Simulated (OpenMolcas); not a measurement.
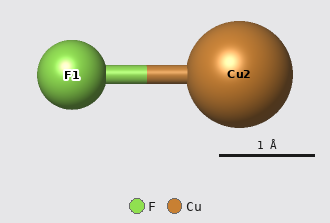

The input geometry (ball-and-stick view, seen on its broad side; atoms are numbered from 1 in the order of the input). Sticks mark near contacts. Bond lengths as drawn: Cu–F 1.76 Å.

## Run report: CuF, excited-state calculation (part 1 of 4)

System: CuF.
Method: CASSCF/ANO-S-VDZ (OpenMolcas 26.06).

The geometry comes from this level: PBE0-D4/def2-TZVP.

The input
```
&GATEWAY
COORD
2
bohr
F      1.41920322    -0.50822294     0.71257793
Cu    -1.41920322     0.50822294    -0.71257793
BASIS=ANO-S-MB
GROUP=NoSym
&SEWARD
&RASSCF
FILEORB=$CurrDir/step1.ScfOrb
SPIN=1
NACTEL=8 0 0
INACTIVE=15
RAS2=7
CIROOT=3 3 1
ORBLISTING=Nothing
>>> COPY $Project.RunFile RUNFIL1
>>> COPY $Project.RasOrb INPORB
&GATEWAY
COORD
2
bohr
F      1.41920322    -0.50822294     0.71257793
Cu    -1.41920322     0.50822294    -0.71257793
BASIS=ANO-S-VDZ
GROUP=NoSym
RICD
&SEWARD
>>> COPY $Project.RunFile RUNFIL2
&EXPBAS
&RASSCF
FILEORB=$Project.ExpOrb
SPIN=1
NACTEL=8 0 0
INACTIVE=15
RAS2=7
CIROOT=3 3 1
ORBLISTING=Few
```

Hardware: 1 thread of Arm Neoverse V2, 24 GiB of memory available, shared host.

Launched with:
```bash
export MOLCAS_MEM=1860
pymolcas step2.inp > step2.log
```

Log
```
--- Start Module: gateway ---

                                              &GATEWAY

                       available to each process: 1.9 GB of memory, 1 thread

++    Symmetry information:
      ---------------------

                    Character Table for C1

                             E
                    a        1  x, y, xy, Rz, z, xz, Ry, yz, Rx, I
--

++    Basis set information:
      ----------------------

      Basis set label: F.ANO-S...2S1P.

      Electronic valence basis set:
      ------------------
      Associated Effective Charge   9.000000 au
      Associated Actual Charge      9.000000 au
      Nuclear Model: Point charge

      Shell  nPrim  nBasis  Cartesian Spherical Contaminant
         s      10       2        X
         p       6       1        X

      Basis set label: CU.ANO-S...4S3P1D.

      Electronic valence basis set:
      ------------------
      Associated Effective Charge  29.000000 au
      Associated Actual Charge     29.000000 au
      Nuclear Model: Point charge

      Shell  nPrim  nBasis  Cartesian Spherical Contaminant
         s      17       4        X
         p      12       3        X
         d       9       1                 X
--

++    Molecular structure info:
      -------------------------

                    ************************************************
                    **** Cartesian Coordinates / bohr, angstrom ****
                    ************************************************

     Center  Label                x              y              z                     x              y              z
        1      F1               1.419203      -0.508223       0.712578              0.751010      -0.268940       0.377080
        2      CU2             -1.419203       0.508223      -0.712578             -0.751010       0.268940      -0.377080
--

            Nuclear Potential Energy             78.26594484 au

--- Stop Module: gateway /rc=_RC_ALL_IS_WELL_ ---

--- Start Module: seward ---

                                              &SEWARD

                       available to each process: 1.9 GB of memory, 1 thread

               SEWARD will generate:
                  Multipole Moment integrals up to order  2
                  Kinetic Energy integrals
                  Nuclear Attraction integrals (point charge)
                  One-Electron Hamiltonian integrals
                  Velocity integrals
                  Orbital angular momentum around ( -0.7610   0.2725  -0.3821 )
                  Velocity quadrupole around ( -0.7610   0.2725  -0.3821 )
                  Two-Electron Repulsion integrals

                   Integrals are discarded if absolute value <: 1.00E-14
                   Integral cutoff threshold is set to       <: 1.00E-16

            Nuclear Potential Energy             78.26594484 au

      Basis set specifications :
      Symmetry species         a
      Basis functions           23

--- Stop Module: seward /rc=_RC_ALL_IS_WELL_ ---

--- Start Module: rasscf ---

                                              &RASSCF

                       available to each process: 1.9 GB of memory, 1 thread

      Header of the ONEINT file:
      --------------------------

      OrdInt status: non-squared

      Cartesian coordinates in angstrom:
      -----------------------------------------------------
      No.  Label        X            Y            Z
      -----------------------------------------------------
       1   F1         0.75101000  -0.26894000   0.37708000
       2   CU2       -0.75101000   0.26894000  -0.37708000
      -----------------------------------------------------
      Nuclear repulsion energy =   78.26594484

++    Wave function specifications:
      -----------------------------

      Number of closed shell electrons          30
      Number of electrons in active shells       8
      Max number of holes in RAS1 space          0
      Max nr of electrons in RAS3 space          0
      Number of inactive orbitals               15
      Number of active orbitals                  7
      Number of secondary orbitals               1
      Spin quantum number                      0.0
      State symmetry                             1
--

++    Orbital specifications:
      -----------------------

      Symmetry species                           1
                                                 a
      Frozen orbitals                            0
      Inactive orbitals                         15
      Active orbitals                            7
      RAS1 orbitals                              0
      RAS2 orbitals                              7
      RAS3 orbitals                              0
      Secondary orbitals                         1
      Deleted orbitals                           0
      Number of basis functions                 23
--

++    CI expansion specifications:
      ----------------------------

      Number of CSFs                           490
      Number of spin combinations              630
      Number of determinants                  1225
      Number of root(s) required                 3
      Root chosen for geometry opt.              3
      CI roots used                              1     2     3
      weights                                0.333 0.333 0.333
      highest root included in the CI            3
      max. size of the explicit Hamiltonian    200
--

++    Optimization specifications:
      ----------------------------

      RASSCF algorithm: Conventional
      Maximum number of macro iterations       200
      Maximum number of SX iterations          100
      Threshold for RASSCF energy            1.000E-08
      Threshold for max MO rotation          1.000E-01
      Threshold for max BLB element          1.000E-04
      Level shift parameter                  5.000E-01
      Make Quasi-Newton update
--

      The MO-coefficients are taken from the file:
      step1.ScfOrb
      Title: SCF orbitals

      Total molecular charge    0.00

      ************************************************************************************************************************
      *                                            Wave function control section                                             *
      ************************************************************************************************************************

                                         RASSCF iterations: Energy and convergence statistics
                                         ----------------------------------------------------

          iter iter root      energy       change     param      element    value   shift minimum  type update hh:mm:ss
 Nr of preliminary CI iterations:   3
      Total energies have been shifted. Add                -1000.00 au
        1   1   16    0  -738.29165521    0.00E+00  -9.46E-02   10  21 1  7.15E-02*  0.21   0.00    SX    NO    0:00:00
        2   3   11    0  -738.30181839   -1.02E-02* -9.99E-02   14  19 1  1.96E-02*  0.23   0.00    SX    NO    0:00:00
        3   3   10    0  -738.30624295   -4.42E-03* -8.81E-02   14  19 1  1.69E-02*  0.25   0.00    SX    NO    0:00:00
        4   3    7    0  -738.30923929   -3.00E-03* -7.33E-02   14  19 1  1.39E-02*  0.27   0.00    SX    NO    0:00:00
        5   3    7    0  -738.31121490   -1.98E-03* -8.95E-02   14  19 1  1.09E-02*  0.30   2.50    LS   YES    0:00:00
        6   4    7    0  -738.31290799   -1.69E-03* -8.85E-02   14  19 1  6.47E-03*  0.33   2.21    LS   YES    0:00:00
        7   3    7    0  -738.31364271   -7.35E-04* -1.87E-02   14  23 1 -2.78E-03*  0.35   1.19    QN   YES    0:00:00
        8   3    6    0  -738.31368462   -4.19E-05*  2.14E-02   14  23 1 -1.03E-03*  0.36   1.28    QN   YES    0:00:00
        9   3    6    0  -738.31369535   -1.07E-05* -1.42E-02   13  21 1  3.00E-04*  0.36   1.70    LS   YES    0:00:00
       10   4    6    0  -738.31369771   -2.36E-06* -8.64E-03   11  19 1 -2.85E-04*  0.36   1.11    QN   YES    0:00:00
       11   4    6    0  -738.31369958   -1.87E-06* -1.08E-02   14  23 1  1.52E-04*  0.36   1.71    QN   YES    0:00:00
       12   4    6    0  -738.31370094   -1.36E-06* -5.67E-02   20  23 1  1.15E-04*  0.36   2.50    QN   YES    0:00:00
       13   5    7    0  -738.31370996   -9.02E-06*  6.63E-02   11  19 1  7.30E-04*  0.36   2.50    LS   YES    0:00:00
       14   5    7    0  -738.31372053   -1.06E-05* -2.45E-01*  11  19 1  1.53E-03*  0.36   2.17    QN   YES    0:00:00
       15   5    8    0  -738.31372800   -7.47E-06*  2.33E-02   11  19 1  4.40E-03*  0.35   0.61    QN   YES    0:00:00
       16   4    8    0  -738.31377186   -4.39E-05* -1.38E-01*  11  19 1  3.74E-03*  0.35   2.50    QN   YES    0:00:00
       17   4    7    0  -738.31398137   -2.10E-04*  1.23E-01*  11  19 1  3.62E-03*  0.35   2.50    LS   YES    0:00:00
       18   4    7    0  -738.31419254   -2.11E-04*  2.63E-01*  14  23 1 -3.72E-03*  0.36   2.50    QN   YES    0:00:00
       19   4    7    0  -738.31451735   -3.25E-04*  1.60E-01*  13  21 1 -8.68E-03*  0.38   0.87    QN   YES    0:00:00
       20   3    7    0  -738.31445727    6.01E-05*  4.97E-02   13  21 1 -6.57E-03*  0.38  -0.02    SX   YES    0:00:00
       21   3    7    0  -738.31472294   -2.66E-04* -1.72E-01*  13  21 1 -4.32E-03*  0.38   2.50    QN   YES    0:00:00
       22   4    7    0  -738.31503936   -3.16E-04* -1.36E-01*  13  21 1 -3.59E-03*  0.38   2.50    LS   YES    0:00:00
       23   3    8    0  -738.31518377   -1.44E-04*  1.03E-01*  12  22 1 -3.26E-03*  0.37   2.18    LS   YES    0:00:00
       24   3    8    0  -738.31523416   -5.04E-05*  6.01E-02   14  23 1  3.37E-03*  0.37   1.58    QN   YES    0:00:00
       25   3    7    0  -738.31529733   -6.32E-05*  4.22E-02   14  23 1  2.64E-03*  0.37   1.82    LS   YES    0:00:00
       26   3    8    0  -738.31531329   -1.60E-05*  4.02E-02   14  23 1  2.27E-03*  0.37   1.21    QN   YES    0:00:00
       27   3    7    0  -738.31532914   -1.59E-05* -2.22E-02    9  22 1 -1.14E-03*  0.37   1.60    LS   YES    0:00:00
       28   3    8    0  -738.31533213   -2.99E-06*  3.72E-03    9  22 1 -7.90E-04*  0.37   1.21    QN   YES    0:00:00
       29   3    7    0  -738.31533351   -1.38E-06*  3.53E-03   11  23 1 -2.83E-04*  0.37   1.26    QN   YES    0:00:00
       30   3    6    0  -738.31533371   -1.93E-07*  9.53E-04   13  21 1 -4.86E-05   0.37   1.19    QN   YES    0:00:00
       31   3    6    0  -738.31533372   -1.36E-08* -4.86E-04   10  21 1  3.34E-05   0.37   1.37    QN   YES    0:00:00
       32   3    5    0  -738.31533372   -3.45E-09   2.26E-04   10  21 1  1.96E-05   0.37   1.43    QN   YES    0:00:00
      Convergence after 32 iterations
       33   1    5    0  -738.31533373   -5.33E-10   2.26E-04   14  23 1  6.02E-06   0.37   1.43    QN   YES    0:00:00

      ************************************************************************************************************************
                                                      Wave function printout:
                       occupation of active orbitals, and spin coupling of open shells (u,d: Spin up or down)
      ************************************************************************************************************************

      Note: transformation to natural orbitals
      has been made, which may change the order of the CSFs.

      printout of CI-coefficients larger than  0.05 for root  1
      energy=   -1738.379089
      conf/sym  1111111     Coeff  Weight
             1  2222000   0.90622 0.82124
             2  222ud00  -0.41344 0.17093

      printout of CI-coefficients larger than  0.05 for root  2
      energy=   -1738.286582
      conf/sym  1111111     Coeff  Weight
             1  2222000  -0.41415 0.17152
             2  222ud00  -0.90854 0.82545

      printout of CI-coefficients larger than  0.05 for root  3
      energy=   -1738.280330
      conf/sym  1111111     Coeff  Weight
            51  u222d00   0.99737 0.99475

      Natural orbitals and occupation numbers for root  1
      sym 1:   1.998131   1.998786   1.998786   1.973292   0.024231   0.003387   0.003387

      Natural orbitals and occupation numbers for root  2
      sym 1:   1.999146   1.999143   1.999143   1.551352   0.446789   0.002213   0.002213

      Natural orbitals and occupation numbers for root  3
      sym 1:   0.999018   1.999424   1.999424   1.998656   0.997413   0.003032   0.003032

      ************************************************************************************************************************
      *                                                    Final results                                                     *
      ************************************************************************************************************************

++    Final optimization conditions:
      ------------------------------

      Average CI energy                           -1738.31533373
      RASSCF energy for state  3                  -1738.28032958
      Super-CI energy                                -0.00000000
      RASSCF energy change                            0.00000000
      Max change in MO coefficients               1.678E-04
      Max non-diagonal density matrix element     2.264E-04
      Maximum BLB matrix element                  6.021E-06
      (orbital pair  14,  23 in symmetry   1)
      Norm of electronic gradient            8.104E-02
--

      Final state energy(ies):
      ------------------------

::    RASSCF root number  1 Total energy:  -1738.37908928
::    RASSCF root number  2 Total energy:  -1738.28658231
::    RASSCF root number  3 Total energy:  -1738.28032958
      Von Neumann Entropy (Root   1) =  0.13055

      Mulliken population analysis for root number:  1
      -----------------------------------------------

++    Molecular charges:
      ------------------

      Mulliken charges per centre
      ---------------------------

                F1      CU2
      Total    9.5899 28.4101

      N-E     -0.5899  0.5899

      Total electronic charge=   38.000000

      Total            charge=   -0.000000
--

      Expectation values of various properties for root number:  1
      -----------------------------------------------------------

++    Molecular properties:
      ---------------------

      Charge (e):
                      =   -0.0000
      Dipole Moment (debye):
      Origin of the operator (angstrom)=   -0.4027    0.1442   -0.2022
                   X= -4.7015E+00               Y=  1.6836E+00               Z= -2.3606E+00           Total=  5.5237E+00
      Quadrupole Moment (debye*angstrom):
      Origin of the operator (angstrom)=   -0.4027    0.1442   -0.2022
                  XX= -1.8771E+01              XY=  6.3516E-01              XZ= -8.9056E-01              YY= -1.7225E+01
                  YZ=  3.1891E-01              ZZ= -1.7444E+01
      In traceless form (debye*angstrom)
                  XX= -1.4364E+00              XY=  9.5274E-01              XZ= -1.3358E+00              YY=  8.8295E-01
                  YZ=  4.7837E-01              ZZ=  5.5342E-01
--

      LoProp population analysis for root number:  1
      -----------------------------------------------

++    LoProp analysis:
      ----------------

++    Static properties:
      ------------------

      LoProp Charges per center

                   F1       CU2
      Nuclear      9.0000  29.0000
      Electronic  -9.6752 -28.3248

      Total       -0.6752   0.6752
--

      Natural Bond Order analysis for root number:  1

++    Natural Bond Order analysis
      ---------------------------
      Based on LoProp computed density
      -------------------------------------------------------------------------------------
      Atom A       Atom B       Bond Order
      -------------------------------------------------------------------------------------
      NBO located      1.000 non-bonded electrons on atom F1
      NBO located      1.013 non-bonded electrons on atom F1
      NBO located      1.009 non-bonded electrons on atom CU2
      NBO located      1.007 non-bonded electrons on atom CU2
      NBO located      0.996 non-bonded electrons on atom CU2
      NBO located      0.998 non-bonded electrons on atom CU2
      NBO located      0.999 non-bonded electrons on atom CU2
      NBO located      1.000 non-bonded electrons on atom CU2
      NBO located      1.000 non-bonded electrons on atom CU2
      NBO located      1.000 non-bonded electrons on atom CU2
      NBO located      1.000 non-bonded electrons on atom CU2
      NBO located      1.000 non-bonded electrons on atom CU2
      NBO located      1.000 non-bonded electrons on atom CU2
      The remaining    6.141 electrons are to be considered as diffuse
--

--

      Von Neumann Entropy (Root   2) =  0.79090

      Mulliken population analysis for root number:  2
      -----------------------------------------------

++    Molecular charges:
      ------------------

      Mulliken charges per centre
      ---------------------------

                F1      CU2
      Total    9.6567 28.3433

      N-E     -0.6567  0.6567

      Total electronic charge=   38.000000

      Total            charge=   -0.000000
--

      Expectation values of various properties for root number:  2
      -----------------------------------------------------------

++    Molecular properties:
      ---------------------
```

Cost: the OpenMolcas run behind this (2 atoms in its input) took 7.8 s on one thread of Arm Neoverse V2. The machine was shared, so the time is rough.
